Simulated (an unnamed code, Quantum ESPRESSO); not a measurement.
# Band edges of 1T-ZnF2, 1 layer under strain, part 2 of 2

How do the band edges of 1T-ZnF2, 1 layer move against the vacuum when the sheet is stretched?

Quantum ESPRESSO 7.5; plane-wave DFT, PBE, GBRV ultrasoft pseudopotentials; geometry by the unnamed code with PAW datasets.

So far: The starting structure; Geometry from the unnamed code.

## 3. The script

Under ESM bc1 levels count from the vacuum, or from the mean of the two vacuum levels where the sheet has a dipole, so band edges at unlike strains can be compared.

Level of this step: plane-wave DFT, PBE, GBRV ultrasoft pseudopotentials (Quantum ESPRESSO 7.5).

run.py

```python
import json
import numpy as np
from ase import Atoms
from ase.calculators.espresso import Espresso, EspressoProfile

profile = EspressoProfile(command='mpirun -n 2 pw.x -nk 2', pseudo_dir='../pseudo')
pseudopotentials = {'F': 'f_pbe_v1.4.uspp.F.UPF', 'Zn': 'zn_pbe_v1.uspp.F.UPF'}
system = {'ecutwfc': 40, 'ecutrho': 200, 'occupations': 'smearing', 'smearing': 'fd', 'degauss': 0.002}


def calculator(name, kpts, **extra):
    data = dict(control=dict(tprnfor=True, verbosity='high', disk_io='none'),
                system=system | extra,
                electrons=dict(conv_thr=1e-09, mixing_beta=0.4, mixing_mode='plain',
                               electron_maxstep=100))
    return Espresso(profile=profile, directory=name, pseudopotentials=pseudopotentials, kpts=kpts, input_data=data)


def centre(atoms):
    z = atoms.positions[:, 2]
    atoms.positions[:, 2] -= (z.max() + z.min()) / 2  # ESM wants the slab about z = 0
    return atoms

sheet = Atoms(
    ['F', 'Zn', 'F'],
    scaled_positions=[
        [0.6666666667, 0.3333333333, 0.4426886354],
        [0.0000000000, 0.0000000000, 0.4999999942],
        [0.3333333333, 0.6666666667, 0.5573113704]],
    cell=[
        [3.176083015420, 0.000000000000, 0.000000000000],
        [-1.588041507710, 2.750568575882, 0.000000000000],
        [0.000000000000, 0.000000000000, 17.074865154400]],
    pbc=True)

rows = []
for strain in [-0.03, -0.015, 0.0, 0.015, 0.03]:
    atoms = sheet.copy()
    atoms.set_cell(sheet.cell.array * [[1 + strain], [1 + strain], [1]], scale_atoms=True)
    atoms = centre(atoms)
    atoms.calc = calculator(f's{strain:+.3f}', (18, 18, 1), assume_isolated='esm', esm_bc='bc1', nbnd=21)
    energy = atoms.get_potential_energy()
    levels = np.array([atoms.calc.get_eigenvalues(kpt=i) for i in range(len(atoms.calc.get_ibz_k_points()))])
    top, bottom = levels[:, 16].max(), levels[:, 17].min()
    direct = (levels[:, 17] - levels[:, 16]).min()
    rows.append([strain, energy, top, bottom, direct])
    print(f'strain {strain:+.3f}: E = {energy:.5f} eV, valence top {top:.3f}, conduction bottom {bottom:.3f}, '
          f'gap {bottom - top:.3f}, least direct gap {direct:.3f} eV')

x, energy, top, bottom, direct = np.array(rows).T
area = np.linalg.norm(np.cross(*sheet.cell[:2]))
stiffness = np.polyfit(x, energy, 2)[0] / area * 16.0218  # C11 + C12, heights clamped
print(f'valence and conduction edges move by {np.polyfit(x, top, 1)[0]:.2f} and {np.polyfit(x, bottom, 1)[0]:.2f} eV per unit biaxial strain')
print(f'C11 + C12 with clamped heights: {stiffness:.1f} N/m')
json.dump(dict(rows=rows, stiffness=stiffness), open('result.json', 'w'))
```

Launch:

```console
OMP_NUM_THREADS=1 python run.py
```

Output:

```text
strain -0.030: E = -7604.97745 eV, valence top -8.887, conduction bottom -4.188, gap 4.699, least direct gap 4.699 eV
strain -0.015: E = -7605.02992 eV, valence top -8.991, conduction bottom -4.374, gap 4.617, least direct gap 4.617 eV
strain +0.000: E = -7605.04892 eV, valence top -9.087, conduction bottom -4.552, gap 4.535, least direct gap 4.535 eV
strain +0.015: E = -7605.03822 eV, valence top -9.174, conduction bottom -4.723, gap 4.451, least direct gap 4.451 eV
strain +0.030: E = -7605.00136 eV, valence top -9.243, conduction bottom -4.886, gap 4.357, least direct gap 4.366 eV
valence and conduction edges move by -5.96 and -11.63 eV per unit biaxial strain
C11 + C12 with clamped heights: 121.3 N/m
```

The input that ASE wrote for the first run, and its log:

```
&CONTROL
   verbosity        = 'high'
   tprnfor          = .true.
   disk_io          = 'none'
   pseudo_dir       = '../pseudo'
/
&SYSTEM
   nbnd             = 21
   ecutwfc          = 40
   ecutrho          = 200
   occupations      = 'smearing'
   degauss          = 0.002
   smearing         = 'fd'
   assume_isolated  = 'esm'
   esm_bc           = 'bc1'
   ntyp             = 2
   nat              = 3
   ibrav            = 0
/
&ELECTRONS
   electron_maxstep = 100
   conv_thr         = 1e-09
   mixing_mode      = 'plain'
   mixing_beta      = 0.4
/
&IONS
/
&CELL
/
&FCP
/
&RISM
/
ATOMIC_SPECIES
F 18.998403163 f_pbe_v1.4.uspp.F.UPF
Zn 65.38 zn_pbe_v1.uspp.F.UPF

K_POINTS automatic
18 18 1  0 0 0

CELL_PARAMETERS angstrom
3.08080052495740 0.00000000000000 0.00000000000000
-1.54040026247870 2.66805151860554 0.00000000000000
0.00000000000000 0.00000000000000 17.07486515440000

ATOMIC_POSITIONS angstrom
F 1.5404002626 0.8893505061 -0.9785838719  
Zn 0.0000000000 0.0000000000 -0.0000001486  
F -0.0000000002 1.7787010125 0.9785838719
```

```text
Program PWSCF v.7.5 starts
[citation notice left out]

     Parallel version (MPI & OpenMP), running on       2 processor cores
     Number of MPI processes:                 2
     Threads/MPI process:                     1

     MPI processes distributed on     1 nodes
[... 1 line left out ...]

Warning: card &CELL ignored
Warning: card &FCP ignored
Warning: card &RISM ignored

     Current dimensions of program PWSCF are:
     Max number of different atomic species (ntypx) = 10
     Max number of k-points (npk) =  40000
     Max angular momentum in pseudopotentials (lmaxx) =  4
     Message from routine setup:
     using ibrav=0 with symmetry is DISCOURAGED, use correct ibrav instead

     K-points division:     npool     =       2
     Subspace diagonalization in iterative solution of the eigenvalue problem:
     a serial algorithm will be used

     G-vector sticks info
     --------------------
     sticks:   dense  smooth     PW     G-vecs:    dense   smooth      PW
     Sum         463     379    121                45163    32415    5653

     Using Slab Decomposition

     bravais-lattice index     =            0
     lattice parameter (alat)  =       5.8219  a.u.
     unit-cell volume          =     947.1345 (a.u.)^3
     number of atoms/cell      =            3
     number of atomic types    =            2
     number of electrons       =        34.00
     number of Kohn-Sham states=           21
     kinetic-energy cutoff     =      40.0000  Ry
     charge density cutoff     =     200.0000  Ry
     scf convergence threshold =      1.0E-09
     mixing beta               =       0.4000
     number of iterations used =            8  plain     mixing
     Exchange-correlation= SLA  PW   PBE  PBE
                           (   1   4   3   4   0   0   0)

     Effective Screening Medium Method
     =================================
     Boundary Conditions: Vacuum-Slab-Vacuum
     total charge in unit cell        =   0.0000
     grid points for fit at edges     =        4

[... 10 lines left out ...]
     PseudoPot. # 1 for F  read from file:
     ../pseudo/f_pbe_v1.4.uspp.F.UPF
     Pseudo is Ultrasoft, Zval =  7.0
     Generated by new atomic code, or converted to UPF format
     Using radial grid of  799 points,  4 beta functions with:
                l(1) =   0
                l(2) =   0
                l(3) =   1
                l(4) =   1
     Q(r) pseudized with  8 coefficients,  rinner =    0.950   0.950   0.950

     PseudoPot. # 2 for Zn read from file:
     ../pseudo/zn_pbe_v1.uspp.F.UPF
     Pseudo is Ultrasoft, Zval = 20.0
     Generated by new atomic code, or converted to UPF format
     Using radial grid of  943 points,  6 beta functions with:
                l(1) =   0
                l(2) =   0
                l(3) =   1
                l(4) =   1
                l(5) =   2
                l(6) =   2
[... 597 lines left out ...]

          k = 0.0000 0.0000 0.0000 (  3983 PWs)   bands (ev):

  -130.6893 -84.9256 -84.8958 -84.8958 -30.4436 -29.5953 -13.4988 -13.4988
   -13.4798 -11.7591 -11.7591 -10.6914 -10.6391 -10.6391 -10.3992  -8.8872
    -8.8872  -4.1878  -1.1172  -0.4696   0.4119

     occupation numbers
     1.0000   1.0000   1.0000   1.0000   1.0000   1.0000   1.0000   1.0000
     1.0000   1.0000   1.0000   1.0000   1.0000   1.0000   1.0000   1.0000
     1.0000   0.0000   0.0000   0.0000   0.0000

[... 288 lines left out ...]

     the Fermi energy is    -7.7424 ev

!    total energy              =    -558.95558211 Ry
     estimated scf accuracy    <          2.4E-11 Ry
     smearing contrib. (-TS)   =       0.00000000 Ry
     internal energy E=F+TS    =    -558.95558211 Ry

     The total energy is F=E-TS. E is the sum of the following terms:
     one-electron contribution =     377.68892982 Ry
     hartree contribution      =    -191.00434380 Ry
     xc contribution           =     -61.11201433 Ry
     ewald contribution        =    -684.52815381 Ry

     convergence has been achieved in  20 iterations

     Forces acting on atoms (cartesian axes, Ry/au):

     atom    1 type  1   force =    -0.00000000   -0.00000000   -0.02000424
     atom    2 type  2   force =     0.00000000    0.00000000    0.00000000
     atom    3 type  1   force =    -0.00000000   -0.00000000    0.02000424
     The non-local contrib.  to forces
     atom    1 type  1   force =     0.00000000    0.00000000    0.87649686
     atom    2 type  2   force =     0.00000000   -0.00000000    0.00000000
     atom    3 type  1   force =     0.00000000    0.00000000   -0.87649686
     The ionic contribution  to forces
     atom    1 type  1   force =    -0.00000000    0.00000000  -66.79368281
     atom    2 type  2   force =    -0.00000000   -0.00000000   -0.00000773
     atom    3 type  1   force =     0.00000000   -0.00000000   66.79369054
     The local contribution  to forces
     atom    1 type  1   force =    -0.00000001    0.00000001   65.89718260
     atom    2 type  2   force =     0.00000000    0.00000000    0.00021079
     atom    3 type  1   force =     0.00000002   -0.00000001  -65.89717912
     The core correction contribution to forces
     atom    1 type  1   force =     0.00000000    0.00000000    0.00000000
     atom    2 type  2   force =     0.00000000    0.00000000    0.00000000
     atom    3 type  1   force =     0.00000000    0.00000000    0.00000000
     The Hubbard contrib.    to forces
     atom    1 type  1   force =     0.00000000    0.00000000    0.00000000
     atom    2 type  2   force =     0.00000000    0.00000000    0.00000000
     atom    3 type  1   force =     0.00000000    0.00000000    0.00000000
     The SCF correction term to forces
     atom    1 type  1   force =     0.00000000   -0.00000000    0.00000472
     atom    2 type  2   force =     0.00000000   -0.00000000   -0.00000000
     atom    3 type  1   force =    -0.00000000    0.00000000   -0.00000472

     Total force =     0.028290     Total SCF correction =     0.000007
     Message from routine punch:
     Nothing written, as per user request (disk_io='none')

[... 1 line left out ...]

[... 1 line left out ...]

[... 1 line left out ...]

[... 3 lines left out ...]

[... 1 line left out ...]

[... 2 lines left out ...]

[... 1 line left out ...]

[... 1 line left out ...]

=------------------------------------------------------------------------------=
   JOB DONE.
=------------------------------------------------------------------------------=
```

This step gave:

```
biaxial stiffness : 121.3 N/m
```

Band edge from the vacuum level against biaxial strain:

| biaxial strain (%) | valence top (eV) | conduction bottom (eV) |
| --- | --- | --- |
| -3.00 | -8.89 | -4.19 |
| -1.50 | -8.99 | -4.37 |
| 0.00 | -9.09 | -4.55 |
| 1.50 | -9.17 | -4.72 |
| 3.00 | -9.24 | -4.89 |

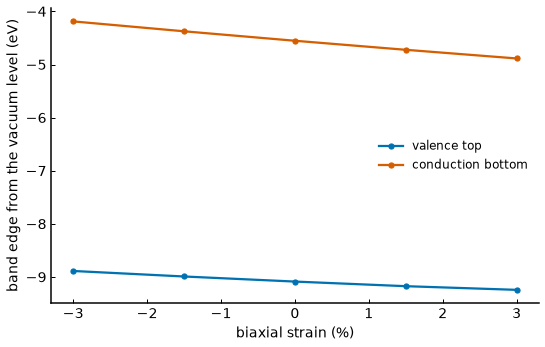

Band edge from the vacuum level against biaxial strain.

Table of gap by biaxial strain:

| biaxial strain (%) | on the mesh (eV) | least direct (eV) |
| --- | --- | --- |
| -3.00 | 4.70 | 4.70 |
| -1.50 | 4.62 | 4.62 |
| 0.00 | 4.53 | 4.53 |
| 1.50 | 4.45 | 4.45 |
| 3.00 | 4.36 | 4.37 |

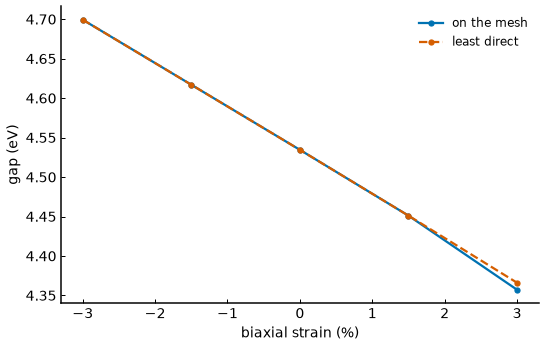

Gap against biaxial strain.

The energy over the lowest by biaxial strain:

| biaxial strain (%) | energy over the lowest (meV) |
| --- | --- |
| -3.00 | 71.5 |
| -1.50 | 19.0 |
| 0.00 | 0 |
| 1.50 | 10.7 |
| 3.00 | 47.6 |

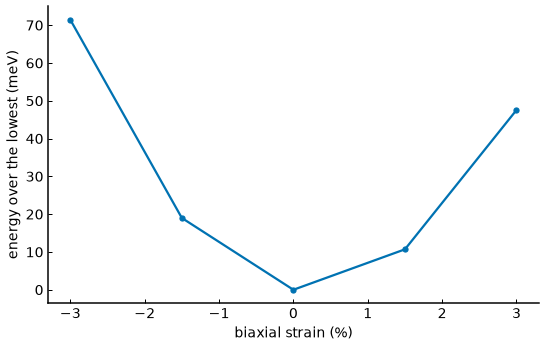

Energy over the lowest against biaxial strain.

## 4. The script: PBE, SSSP efficiency

Level of this step: plane-wave DFT, PBE, SSSP efficiency pseudopotentials (Quantum ESPRESSO 7.5).

run.py, as its differences from the input of step 3:

```diff
@@ -6,4 +6,4 @@
 profile = EspressoProfile(command='mpirun -n 2 pw.x -nk 2', pseudo_dir='../pseudo')
-pseudopotentials = {'F': 'f_pbe_v1.4.uspp.F.UPF', 'Zn': 'zn_pbe_v1.uspp.F.UPF'}
-system = {'ecutwfc': 40, 'ecutrho': 200, 'occupations': 'smearing', 'smearing': 'fd', 'degauss': 0.002}
+pseudopotentials = {'F': 'f_pbe_v1.4.uspp.F.UPF', 'Zn': 'Zn_pbe_v1.uspp.F.UPF'}
+system = {'ecutwfc': 45, 'ecutrho': 360, 'occupations': 'smearing', 'smearing': 'fd', 'degauss': 0.002}
```

Launch:

```console
OMP_NUM_THREADS=1 python run.py
```

Output:

```text
strain -0.030: E = -7604.99106 eV, valence top -8.889, conduction bottom -4.188, gap 4.701, least direct gap 4.701 eV
strain -0.015: E = -7605.04344 eV, valence top -8.992, conduction bottom -4.374, gap 4.619, least direct gap 4.619 eV
strain +0.000: E = -7605.06232 eV, valence top -9.088, conduction bottom -4.552, gap 4.536, least direct gap 4.536 eV
strain +0.015: E = -7605.05152 eV, valence top -9.175, conduction bottom -4.722, gap 4.453, least direct gap 4.453 eV
strain +0.030: E = -7605.01445 eV, valence top -9.244, conduction bottom -4.885, gap 4.359, least direct gap 4.368 eV
valence and conduction edges move by -5.95 and -11.62 eV per unit biaxial strain
C11 + C12 with clamped heights: 121.4 N/m
```

This step gave:

- biaxial stiffness: 121.4 N/m

Table of band edge from the vacuum level by biaxial strain:

| biaxial strain (%) | valence top (eV) | conduction bottom (eV) |
| --- | --- | --- |
| -3.00 | -8.89 | -4.19 |
| -1.50 | -8.99 | -4.37 |
| 0.00 | -9.09 | -4.55 |
| 1.50 | -9.17 | -4.72 |
| 3.00 | -9.24 | -4.88 |

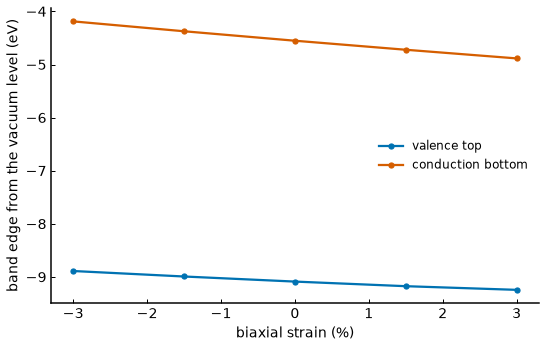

Band edge from the vacuum level against biaxial strain.

Table of gap by biaxial strain:

| biaxial strain (%) | on the mesh (eV) | least direct (eV) |
| --- | --- | --- |
| -3.00 | 4.70 | 4.70 |
| -1.50 | 4.62 | 4.62 |
| 0.00 | 4.54 | 4.54 |
| 1.50 | 4.45 | 4.45 |
| 3.00 | 4.36 | 4.37 |

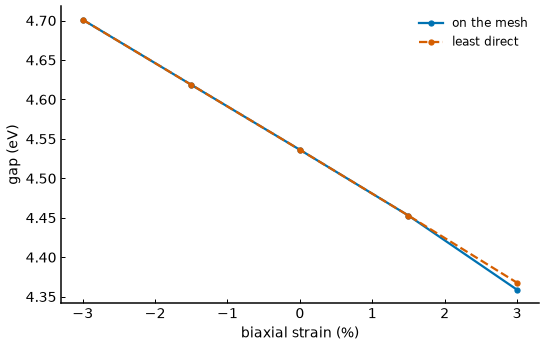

Gap against biaxial strain.

The energy over the lowest by biaxial strain:

| biaxial strain (%) | energy over the lowest (meV) |
| --- | --- |
| -3.00 | 71.3 |
| -1.50 | 18.9 |
| 0.00 | 0 |
| 1.50 | 10.8 |
| 3.00 | 47.9 |

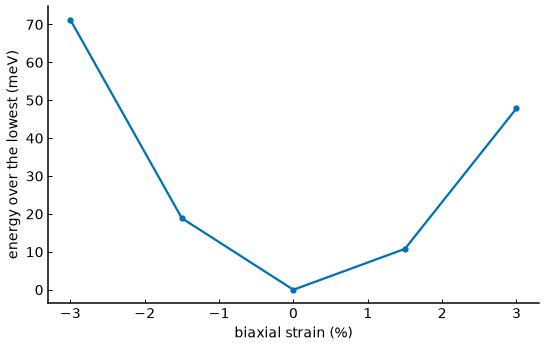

Energy over the lowest, plotted against biaxial strain.

## 5. Worked from the printed numbers

Under equal strain ε in the plane, E = A (C11 + C12) ε². From the points at ±1.5 %: d²E/dε² = (19.00 + 10.70 − 2 × 0.00) meV / 0.015² = 132 eV, and 132/(2 × 8.736 Å²) × 16.02 = 121 N/m.

## 6. Summary of results

- C11 + C12, heights clamped, PBE, GBRV ultrasoft: 121 N/m
- gap on the mesh at zero strain, PBE, GBRV ultrasoft: 4.53 eV
- valence top below the vacuum at zero strain, PBE, GBRV ultrasoft: 9.09 eV
- shift of the valence top per unit biaxial strain, PBE, GBRV ultrasoft: -6.0 eV
- shift of the conduction bottom per unit biaxial strain, PBE, GBRV ultrasoft: -11.6 eV
- C11 + C12, heights clamped, PBE, SSSP efficiency: 121 N/m
- gap on the mesh at zero strain, PBE, SSSP efficiency: 4.54 eV
- valence top below the vacuum at zero strain, PBE, SSSP efficiency: 9.09 eV
- shift of the valence top per unit biaxial strain, PBE, SSSP efficiency: -5.9 eV
- shift of the conduction bottom per unit biaxial strain, PBE, SSSP efficiency: -11.6 eV

The sheet's biaxial stiffness comes to 121 N/m and its gap at zero strain to 4.53 eV (PBE, GBRV ultrasoft). From −3 % to +3 % the gap on the mesh goes from 4.70 to 4.36 eV; it is direct at some strains and indirect at others. Heights are clamped under strain, which makes a sheet with several atomic planes too stiff. Semilocal gaps are too small.

[Logs are printed without paths, hosts, clocks, repeated set-up lines and the standing remarks that a program may print on its own settings, such as how far it seeks lower states.]

[Hosts, paths, dates, database ids (printed as entryN), source tags and the programs' standing remarks are cut or masked in the printed files.]

[Maps of the electrostatic potential energy from the unnamed code leave out the sawtooth potential of an applied field or a dipole correction, so their vacuum need not be flat; planar profiles and work functions include it.]
